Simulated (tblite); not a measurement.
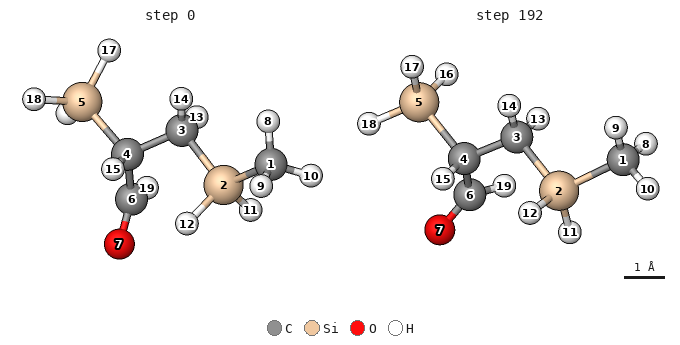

The structure of C4H12OSi2 before (left) and after (right) a relaxation, at one scale.

A ball-and-stick model, seen at a tilt.

All numbers below come from GFN2-xTB geometry optimisation, gas phase (tblite 0.8.0). 

### Summarise the run.

The energy falls by 11.5 kcal/mol in 192 geometry steps. H8 moves most after the best rigid fit: 1.77 Å. Largest moves by element: H 1.77 Å, O 0.96 Å, C 0.47 Å, Si 0.44 Å. Some distances before and after: C4–Si5 1.871 → 1.930 Å, Si2–C3 1.851 → 1.909 Å, C1–Si2 1.861 → 1.897 Å, C1–H9 1.115 → 1.086 Å. Among the angles between lasting bonds that change: H13–C3–H14 113.1° → 106.2°, Si2–C3–C4 106.1° → 112.1°, C1–Si2–C3 113.8° → 108.5°. Among other motions, groups turn about C1–Si2 by about 60°, C4–Si5 by about 50°, Si2–C3 by about 35°. The run took 2.7 s on 1 thread of Arm Neoverse N1, on a shared host.
